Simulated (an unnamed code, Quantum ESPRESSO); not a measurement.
# Work function of Hf(0001), 6 layers, part 3 of 6

Aim: the work function of each face of Hf(0001), 6 layers, and how it moves with functional, pseudopotentials and boundary condition.

Quantum ESPRESSO 7.5; plane-wave DFT, PBE, GBRV ultrasoft pseudopotentials; geometry and cross-check by the unnamed code with PAW datasets.

So far. Step 4 (Electrostatic potential): A straight line through the vacuum has a slope of 2 meV/Å; the tail of the density may enter that fit. Step 5 (Macroscopic average): Where the running mean is not flat inside, average.x's window, rounded to the grid, doesn't match the spacings there.

## Step 6: Valence density

plot_num = 0 writes the valence density.

Input file rho.in:

```
&inputpp
  prefix = 'scf'
  outdir = './out'
  filplot = 'rho.dat'
  plot_num = 0
/
```

On the command line:

```sh
> OMP_NUM_THREADS=1 mpirun -n 4 pp.x -in rho.in > rho.out
```

The log of the run:

```text
[banner, memory and clock lines left out]
Program POST-PROC v.7.5 starts

          URL

     ./out/scf.save/

     IMPORTANT: XC functional enforced from input :
     Exchange-correlation= PBE
                           (   1   4   3   4   0   0   0)
     Any further DFT definition will be discarded
     Please, verify this is what you really want

     Check: negative core charge=   -0.000017

     negative rho (up, down):  6.632E-01 0.000E+00

     Calling punch_plot, plot_num =   0
     Writing data to file  rho.dat
     Message from routine chdens:
     namelist plot not found or invalid, exiting
```

Hardware: 4 MPI ranks of Arm Neoverse V1, shared host.

Read from the output:

| Item | Value |
| --- | --- |
| electrons by integration | 72.00 e |

The valence density, planar mean oscillates, so the rows of the table below give means over windows of 2.5 Å about each position, cut where the curve ends. Its maxima inside the range that stand out by 2 % of the span (Å: e/Å³): 7.9: 0.920, 8.3: 0.932, 10.3: 0.931, 10.7: 0.920, 12.9: 0.930, 13.3: 0.931, 15.3: 0.931, 15.8: 0.930, 17.9: 0.920, 18.4: 0.931, 20.4: 0.932, 20.8: 0.920. Its minima: 8.0: 0.886, 9.3: 0.219, 10.5: 0.882, 11.8: 0.173, 13.1: 0.884, 14.4: 0.186, 15.6: 0.884, 16.9: 0.173, 18.2: 0.882, 19.3: 0.219, 20.6: 0.886.

Mean over planes. Valence density, planar mean against z; means over each step:

```csv
z (Å),"valence density, planar mean (e/Å³)"
2.5,3.2e-5
5.0,0.00559
7.5,0.478
10.0,0.556
12.5,0.527
15.0,0.535
17.5,0.520
20.0,0.565
22.5,0.0609
25.0,3.6e-4
27.5,2.3e-6
```

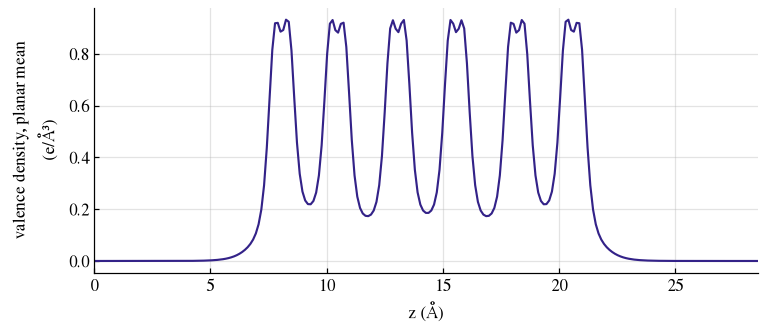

Valence density, planar mean, plotted against z.

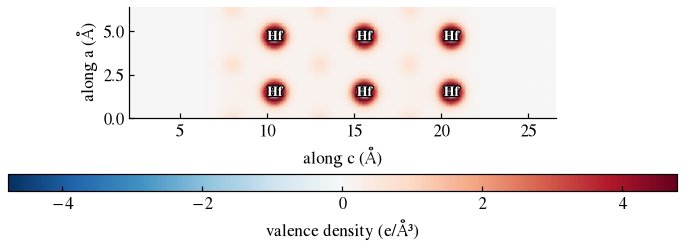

Valence density in the ca plane at fractional y = 0.000, with atoms of Hf within 0.2 Å of it. It is the smooth field of the valence electrons, not physical close to the nuclei. The map starts off the cell's origin, so that atoms lie inside it. The far vacuum is left out of the map.

The density integrates to 72.000 electrons, as the 72 of the input ask.

## Step 7: Projections on atomic orbitals

Projections on atomic orbitals tell which layers and orbitals hold the states near the zero of energy.

Input file pdos.in:

```
&projwfc
  prefix = 'scf'
  outdir = './out'
  filpdos = 'pdos'
  Emin = -2.18
  Emax = 9.82
  DeltaE = 0.1
  ngauss = 0
  degauss = 0.01
/
```

On the command line:

```sh
> OMP_NUM_THREADS=1 mpirun -n 4 projwfc.x -in pdos.in > pdos.out
```

The log of the run:

```text
[banner, memory and clock lines left out]
Program PROJWFC v.7.5 starts

          URL

     ./out/scf.save/

     IMPORTANT: XC functional enforced from input :
     Exchange-correlation= PBE
                           (   1   4   3   4   0   0   0)
     Any further DFT definition will be discarded
     Please, verify this is what you really want

     Check: negative core charge=   -0.000017

     negative rho (up, down):  6.632E-01 0.000E+00

     Gaussian broadening (read from input): ngauss,degauss=   0    0.010000

     Calling projwave ....
     one sub-group per band group will be used

     linear algebra parallelized on   4 procs

  Problem Sizes
  natomwfc =           78
  nx       =           39
  nbnd     =           43
  nkstot   =           19
  npwx     =         1834
  nkb      =          156

     Atomic states used for projection
     (read from pseudopotential files):

     state #   1: atom   1 (Hf ), wfc  1 (l=0 m= 1)
     state #   2: atom   1 (Hf ), wfc  2 (l=1 m= 1)
     state #   3: atom   1 (Hf ), wfc  2 (l=1 m= 2)
     state #   4: atom   1 (Hf ), wfc  2 (l=1 m= 3)
     state #   5: atom   1 (Hf ), wfc  3 (l=0 m= 1)
     state #   6: atom   1 (Hf ), wfc  4 (l=1 m= 1)
     state #   7: atom   1 (Hf ), wfc  4 (l=1 m= 2)
     state #   8: atom   1 (Hf ), wfc  4 (l=1 m= 3)
     state #   9: atom   1 (Hf ), wfc  5 (l=2 m= 1)
     state #  10: atom   1 (Hf ), wfc  5 (l=2 m= 2)
     state #  11: atom   1 (Hf ), wfc  5 (l=2 m= 3)
     state #  12: atom   1 (Hf ), wfc  5 (l=2 m= 4)
     state #  13: atom   1 (Hf ), wfc  5 (l=2 m= 5)
     state #  14: atom   2 (Hf ), wfc  1 (l=0 m= 1)
     state #  15: atom   2 (Hf ), wfc  2 (l=1 m= 1)
     state #  16: atom   2 (Hf ), wfc  2 (l=1 m= 2)
     state #  17: atom   2 (Hf ), wfc  2 (l=1 m= 3)
     state #  18: atom   2 (Hf ), wfc  3 (l=0 m= 1)
     state #  19: atom   2 (Hf ), wfc  4 (l=1 m= 1)
     state #  20: atom   2 (Hf ), wfc  4 (l=1 m= 2)
     state #  21: atom   2 (Hf ), wfc  4 (l=1 m= 3)
     state #  22: atom   2 (Hf ), wfc  5 (l=2 m= 1)
     state #  23: atom   2 (Hf ), wfc  5 (l=2 m= 2)
     state #  24: atom   2 (Hf ), wfc  5 (l=2 m= 3)
     state #  25: atom   2 (Hf ), wfc  5 (l=2 m= 4)
     state #  26: atom   2 (Hf ), wfc  5 (l=2 m= 5)
     state #  27: atom   3 (Hf ), wfc  1 (l=0 m= 1)
     state #  28: atom   3 (Hf ), wfc  2 (l=1 m= 1)
     state #  29: atom   3 (Hf ), wfc  2 (l=1 m= 2)
     state #  30: atom   3 (Hf ), wfc  2 (l=1 m= 3)
     state #  31: atom   3 (Hf ), wfc  3 (l=0 m= 1)
     state #  32: atom   3 (Hf ), wfc  4 (l=1 m= 1)
     state #  33: atom   3 (Hf ), wfc  4 (l=1 m= 2)
     state #  34: atom   3 (Hf ), wfc  4 (l=1 m= 3)
     state #  35: atom   3 (Hf ), wfc  5 (l=2 m= 1)
     state #  36: atom   3 (Hf ), wfc  5 (l=2 m= 2)
     state #  37: atom   3 (Hf ), wfc  5 (l=2 m= 3)
     state #  38: atom   3 (Hf ), wfc  5 (l=2 m= 4)
     state #  39: atom   3 (Hf ), wfc  5 (l=2 m= 5)
     state #  40: atom   4 (Hf ), wfc  1 (l=0 m= 1)
     state #  41: atom   4 (Hf ), wfc  2 (l=1 m= 1)
     state #  42: atom   4 (Hf ), wfc  2 (l=1 m= 2)
     state #  43: atom   4 (Hf ), wfc  2 (l=1 m= 3)
     state #  44: atom   4 (Hf ), wfc  3 (l=0 m= 1)
     state #  45: atom   4 (Hf ), wfc  4 (l=1 m= 1)
     state #  46: atom   4 (Hf ), wfc  4 (l=1 m= 2)
     state #  47: atom   4 (Hf ), wfc  4 (l=1 m= 3)
     state #  48: atom   4 (Hf ), wfc  5 (l=2 m= 1)
     state #  49: atom   4 (Hf ), wfc  5 (l=2 m= 2)
     state #  50: atom   4 (Hf ), wfc  5 (l=2 m= 3)
     state #  51: atom   4 (Hf ), wfc  5 (l=2 m= 4)
     state #  52: atom   4 (Hf ), wfc  5 (l=2 m= 5)
     state #  53: atom   5 (Hf ), wfc  1 (l=0 m= 1)
     state #  54: atom   5 (Hf ), wfc  2 (l=1 m= 1)
     state #  55: atom   5 (Hf ), wfc  2 (l=1 m= 2)
     state #  56: atom   5 (Hf ), wfc  2 (l=1 m= 3)
     state #  57: atom   5 (Hf ), wfc  3 (l=0 m= 1)
     state #  58: atom   5 (Hf ), wfc  4 (l=1 m= 1)
     state #  59: atom   5 (Hf ), wfc  4 (l=1 m= 2)
     state #  60: atom   5 (Hf ), wfc  4 (l=1 m= 3)
     state #  61: atom   5 (Hf ), wfc  5 (l=2 m= 1)
     state #  62: atom   5 (Hf ), wfc  5 (l=2 m= 2)
     state #  63: atom   5 (Hf ), wfc  5 (l=2 m= 3)
     state #  64: atom   5 (Hf ), wfc  5 (l=2 m= 4)
     state #  65: atom   5 (Hf ), wfc  5 (l=2 m= 5)
     state #  66: atom   6 (Hf ), wfc  1 (l=0 m= 1)
     state #  67: atom   6 (Hf ), wfc  2 (l=1 m= 1)
     state #  68: atom   6 (Hf ), wfc  2 (l=1 m= 2)
     state #  69: atom   6 (Hf ), wfc  2 (l=1 m= 3)
     state #  70: atom   6 (Hf ), wfc  3 (l=0 m= 1)
     state #  71: atom   6 (Hf ), wfc  4 (l=1 m= 1)
     state #  72: atom   6 (Hf ), wfc  4 (l=1 m= 2)
     state #  73: atom   6 (Hf ), wfc  4 (l=1 m= 3)
     state #  74: atom   6 (Hf ), wfc  5 (l=2 m= 1)
     state #  75: atom   6 (Hf ), wfc  5 (l=2 m= 2)
     state #  76: atom   6 (Hf ), wfc  5 (l=2 m= 3)
     state #  77: atom   6 (Hf ), wfc  5 (l=2 m= 4)
     state #  78: atom   6 (Hf ), wfc  5 (l=2 m= 5)

[... projections of each state ...]
Lowdin Charges:

     Atom #   1: total charge =  11.9452, s =  2.6142,
     Atom #   1: total charge =  11.9452, p =  6.9583, pz=  2.3174, px=  2.3204, py=  2.3204,
     Atom #   1: total charge =  11.9452, d =  2.3727, dz2=  0.4420, dxz=  0.4483, dyz=  0.4483, dx2-y2=  0.5170, dxy=  0.5170,
     Atom #   2: total charge =  12.0097, s =  2.5079,
     Atom #   2: total charge =  12.0097, p =  7.0902, pz=  2.3444, px=  2.3729, py=  2.3729,
     Atom #   2: total charge =  12.0097, d =  2.4116, dz2=  0.5341, dxz=  0.4466, dyz=  0.4466, dx2-y2=  0.4921, dxy=  0.4921,
     Atom #   3: total charge =  11.9791, s =  2.5227,
     Atom #   3: total charge =  11.9791, p =  7.0820, pz=  2.3394, px=  2.3713, py=  2.3713,
     Atom #   3: total charge =  11.9791, d =  2.3744, dz2=  0.5237, dxz=  0.4129, dyz=  0.4129, dx2-y2=  0.5125, dxy=  0.5125,
     Atom #   4: total charge =  11.9791, s =  2.5227,
     Atom #   4: total charge =  11.9791, p =  7.0820, pz=  2.3394, px=  2.3713, py=  2.3713,
     Atom #   4: total charge =  11.9791, d =  2.3744, dz2=  0.5237, dxz=  0.4129, dyz=  0.4129, dx2-y2=  0.5125, dxy=  0.5125,
     Atom #   5: total charge =  12.0097, s =  2.5079,
     Atom #   5: total charge =  12.0097, p =  7.0902, pz=  2.3444, px=  2.3729, py=  2.3729,
     Atom #   5: total charge =  12.0097, d =  2.4116, dz2=  0.5341, dxz=  0.4466, dyz=  0.4466, dx2-y2=  0.4921, dxy=  0.4921,
     Atom #   6: total charge =  11.9452, s =  2.6142,
     Atom #   6: total charge =  11.9452, p =  6.9583, pz=  2.3174, px=  2.3204, py=  2.3204,
     Atom #   6: total charge =  11.9452, d =  2.3727, dz2=  0.4420, dxz=  0.4483, dyz=  0.4483, dx2-y2=  0.5170, dxy=  0.5170,
     Spilling Parameter:   0.0018
```

This step gave:

| Quantity | Value |
| --- | --- |
| spilling of the projection | 0.0018 |

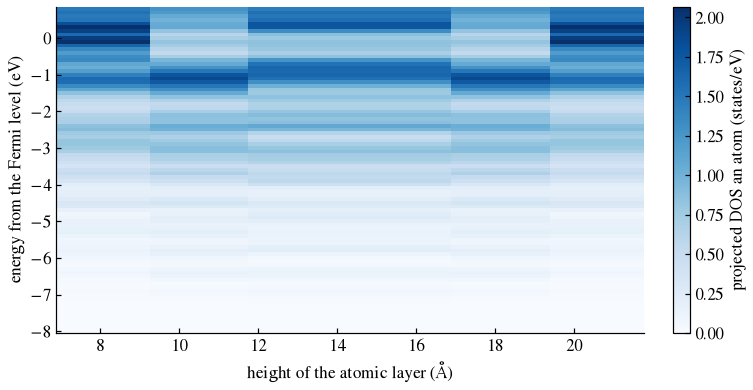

Projected DOS an atom over height of the atomic layer and energy from the Fermi level. Columns are the atomic layers from the bottom up.

The atomic orbitals miss 0.2 % of the occupied states; for empty states the projections can miss much more.

## Step 8: Ground state: open boundaries by the effective screening medium

Open boundaries by another road: assume_isolated = 'esm' with bc1, the slab centred on z = 0.

Input file esm.in:

```
&control
  prefix = 'esm'
  outdir = './out'
  pseudo_dir = './pseudo'
  calculation = 'scf'
  tprnfor = .true.
/
&system
  ibrav = 0
  nat = 6
  ntyp = 1
  ecutwfc = 40
  ecutrho = 200
  occupations = 'smearing'
  smearing = 'mv'
  degauss = 0.02
  assume_isolated = 'esm'
  esm_bc = 'bc1'
/
&electrons
  conv_thr = 1e-07
  mixing_beta = 0.4
  electron_maxstep = 120
  mixing_mode = 'local-TF'
/
ATOMIC_SPECIES
  Hf  178.4900  hf_pbe_v1.uspp.F.UPF
CELL_PARAMETERS angstrom
  3.19999999999411 0.00000000000000 0.00000000000000
  1.59999999999705 2.77128129210510 0.00000000000000
  0.00000000000000 0.00000000000000 28.65600000000000
ATOMIC_POSITIONS crystal
  Hf  0.666666666667 0.666666666667 -0.218356909436
  Hf  0.000000000000 -0.000000000000 -0.135245871823
  Hf  0.666666666667 0.666666666667 -0.044165267762
  Hf  0.000000000000 0.000000000000 0.044165273838
  Hf  0.666666666667 0.666666666667 0.135245871134
  Hf  -0.000000000000 0.000000000000 0.218356909436
K_POINTS automatic
  12 12 1 0 0 0
```

On the command line:

```sh
> OMP_NUM_THREADS=1 mpirun -n 4 pw.x -nk 4 -in esm.in > esm.out
```

The log of the run:

```text
[banner, memory and clock lines left out]
Program PWSCF v.7.5 starts
[citation notice left out]

[...]
Message from routine setup:
[...]
bravais-lattice index     =            0
     lattice parameter (alat)  =       6.0471  a.u.
     unit-cell volume          =    1714.9156 (a.u.)^3
     number of atoms/cell      =            6
     number of atomic types    =            1
     number of electrons       =        72.00
     number of Kohn-Sham states=           43
     kinetic-energy cutoff     =      40.0000  Ry
     charge density cutoff     =     200.0000  Ry
     scf convergence threshold =      1.0E-07
     mixing beta               =       0.4000
     number of iterations used =            8  local-TF  mixing
     Exchange-correlation= SLA  PW   PBE  PBE
                           (   1   4   3   4   0   0   0)

     Effective Screening Medium Method
     Boundary Conditions: Vacuum-Slab-Vacuum
     total charge in unit cell        =   0.0000
     grid points for fit at edges     =        4

[...]
PseudoPot. # 1 for Hf read from file:
     ./pseudo/hf_pbe_v1.uspp.F.UPF
     Pseudo is Ultrasoft + core correction, Zval = 12.0
     Generated by new atomic code, or converted to UPF format
     Using radial grid of  921 points,  8 beta functions with:
                l(1) =   0
                l(2) =   0
                l(3) =   0
                l(4) =   1
                l(5) =   1
                l(6) =   2
                l(7) =   2
                l(8) =   3
     Q(r) pseudized with  6 coefficients,  rinner =    1.200   1.200   1.200
                                                       1.200   1.200   1.200
                                                       1.200

     atomic species   valence    mass     pseudopotential
     Hf               12.00   178.49000     Hf( 1.00)

     12 Sym. Ops., with inversion, found ( 6 have fractional translation)

[...]
number of k points=    19  Marzari-Vanderbilt smearing, width (Ry)=  0.0200
[...]
Dense  grid:    81957 G-vectors     FFT dimensions: (  27,  27, 243)

     Smooth grid:    58491 G-vectors     FFT dimensions: (  27,  27, 225)

     Check: negative core charge=   -0.000017

     Initial potential from superposition of free atoms

     starting charge      60.0000, renormalised to      72.0000

     negative rho (up, down):  7.552E-01 0.000E+00
     Starting wfcs are   78 randomized atomic wfcs

     Self-consistent Calculation

     iteration #  1     ecut=    40.00 Ry     beta= 0.40
     Davidson diagonalization with overlap
     ethr =  1.00E-02,  avg # of iterations =  3.8

     negative rho (up, down):  7.085E-01 0.000E+00

     total energy              =    -957.58950169 Ry
     estimated scf accuracy    <      16.75376293 Ry

     iteration #  2     ecut=    40.00 Ry     beta= 0.40
[...]
negative rho (up, down):  7.349E-01 0.000E+00

[...]
total energy              =    -951.08859720 Ry
     estimated scf accuracy    <      10.25486419 Ry

     iteration #  3     ecut=    40.00 Ry     beta= 0.40
[...]
negative rho (up, down):  7.319E-01 0.000E+00

[...]
total energy              =    -953.46829059 Ry
     estimated scf accuracy    <       4.16093871 Ry

     iteration #  4     ecut=    40.00 Ry     beta= 0.40
[...]
negative rho (up, down):  7.158E-01 0.000E+00

[...]
total energy              =    -953.96068863 Ry
     estimated scf accuracy    <       4.79249176 Ry

     iteration #  5     ecut=    40.00 Ry     beta= 0.40
[...]
negative rho (up, down):  7.090E-01 0.000E+00

[...]
total energy              =    -954.09804257 Ry
     estimated scf accuracy    <       2.21058300 Ry

     iteration #  6     ecut=    40.00 Ry     beta= 0.40
[...]
negative rho (up, down):  8.069E-01 0.000E+00

[...]
total energy              =    -954.17727756 Ry
     estimated scf accuracy    <       3.06746677 Ry

[...]
iteration # 43     ecut=    40.00 Ry     beta= 0.40
[...]
negative rho (up, down):  6.545E-01 0.000E+00

[...]
total energy              =    -953.64435381 Ry
     estimated scf accuracy    <       0.00000053 Ry

     iteration # 44     ecut=    40.00 Ry     beta= 0.40
[...]
c_bands:  3 eigenvalues not converged
     c_bands:  1 eigenvalues not converged
     c_bands:  4 eigenvalues not converged
     c_bands:  1 eigenvalues not converged
[...]
negative rho (up, down):  6.544E-01 0.000E+00

[...]
total energy              =    -953.64437106 Ry
     estimated scf accuracy    <       0.00000073 Ry

     iteration # 45     ecut=    40.00 Ry     beta= 0.40
[...]
negative rho (up, down):  6.544E-01 0.000E+00

[...]
total energy              =    -953.64438513 Ry
     estimated scf accuracy    <       0.00000026 Ry

     iteration # 46     ecut=    40.00 Ry     beta= 0.40
[...]
negative rho (up, down):  6.544E-01 0.000E+00

[...]
End of self-consistent calculation

          k = 0.0000 0.0000 0.0000 (  7213 PWs)   bands (ev):

   -66.5266 -66.5261 -66.3081 -66.2733 -66.1375 -66.1372 -35.4641 -35.4404
   -35.2625 -34.9385 -34.8674 -34.8674 -34.8669 -34.8669 -34.6799 -34.6799
   -34.6785 -34.6190 -34.6190 -34.5959 -34.5183 -34.5183 -34.5160 -34.5160
   -11.5340 -11.0152 -10.2188  -9.2439  -8.5302  -8.1677  -4.6526  -4.6301
    -4.1552  -4.0336  -3.6861  -3.3700  -3.3697  -3.3595  -3.3559  -3.2590
    -3.2583  -3.1850  -3.1822

          k = 0.0000 0.0962 0.0000 (  7249 PWs)   bands (ev):

   -66.5242 -66.5237 -66.3052 -66.2714 -66.1353 -66.1350 -35.4512 -35.4304
   -35.2566 -34.9596 -34.9125 -34.8948 -34.8772 -34.8767 -34.7130 -34.6974
   -34.6912 -34.6320 -34.6268 -34.5992 -34.5510 -34.5503 -34.5261 -34.5234
   -11.3281 -10.8137 -10.0230  -9.0500  -8.3255  -7.9588  -4.7562  -4.7322
    -4.3153  -4.1639  -3.9087  -3.6192  -3.6049  -3.4541  -3.2591  -3.2268
    -3.1897  -3.1681  -3.0925

[...]
the Fermi energy is    -4.4188 ev

!    total energy              =    -953.64438279 Ry
     estimated scf accuracy    <       0.00000005 Ry
     smearing contrib. (-TS)   =      -0.00192468 Ry
     internal energy E=F+TS    =    -953.64245811 Ry

     The total energy is F=E-TS. E is the sum of the following terms:
     one-electron contribution =   19341.57073170 Ry
     hartree contribution      =   -9695.79802880 Ry
     xc contribution           =    -454.14555546 Ry
     ewald contribution        =  -10145.26960555 Ry

     convergence has been achieved in  46 iterations

     negative rho (up, down):  6.544E-01 0.000E+00

     Forces acting on atoms (cartesian axes, Ry/au):

     atom    1 type  1   force =     0.00000000    0.00000000    0.00044370
     atom    2 type  1   force =     0.00000000    0.00000000   -0.00073396
     atom    3 type  1   force =     0.00000000    0.00000000    0.00542197
     atom    4 type  1   force =     0.00000000   -0.00000000   -0.00542197
     atom    5 type  1   force =    -0.00000000   -0.00000000    0.00073396
     atom    6 type  1   force =    -0.00000000   -0.00000000   -0.00044370

     Total force =     0.007763     Total SCF correction =     0.001129
     SCF correction compared to forces is large: reduce conv_thr to get better values

[...]
```

Numbers from this step:

| Quantity | Value |
| --- | --- |
| free energy | -12974.9928 eV |
| Fermi energy | -4.419 eV |
| vacuum line at the lower end of the cell, over the Fermi level | 4.419 eV |
| vacuum line at the upper end of the cell, over the Fermi level | 4.419 eV |

The potential energy, planar mean oscillates, so the rows of the table below give means over windows of 2.54 Å about each position, cut where the curve ends. Its maxima inside the range that stand out by 2 % of the span (Å: eV): -5.1: -1.41, -2.6: -0.254, -1.3: -7.10, 0.0: -0.715, 1.3: -7.10, 2.6: -0.254, 5.1: -1.41. Its minima: -6.6: -7.81, -3.5: -7.46, -1.5: -7.41, -0.9: -7.41, 0.9: -7.41, 1.5: -7.41, 3.5: -7.46, 6.6: -7.81.

Electrostatic potential energy of an electron; zero at the Fermi level. Table of potential energy, planar mean by z; means over each step:

```csv
z (Å),"potential energy, planar mean (eV)"
-13.00,4.42
-10.46,4.39
-7.92,0.838
-5.38,-5.38
-2.84,-4.59
-0.30,-4.89
2.24,-4.59
4.78,-5.32
7.32,-1.91
9.86,4.34
12.40,4.42
```

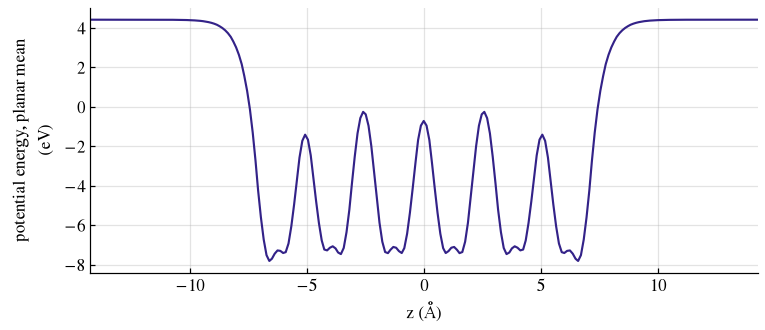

Potential energy, planar mean against z.

The vacuum levels are read from the outermost 0.7 Å of the cell on either side.

The run needed 46 iterations to bring the estimated error under 1e-07 Ry; the largest force on any atom, held or free, is 0.14 eV/Å.

The upper level is 4.419 eV against 4.417 eV from the periodic run.

[end of part 3 of 6]

[Logs are printed without paths, hosts, clocks, repeated set-up lines and the standing remarks that a program may print on its own settings, such as how far it seeks lower states.]

[Hosts, paths, dates, database ids (printed as entryN), source tags and the programs' standing remarks are cut or masked in the printed files.]

[Maps of the electrostatic potential energy from the unnamed code leave out the sawtooth potential of an applied field or a dipole correction, so their vacuum need not be flat; planar profiles and work functions include it.]
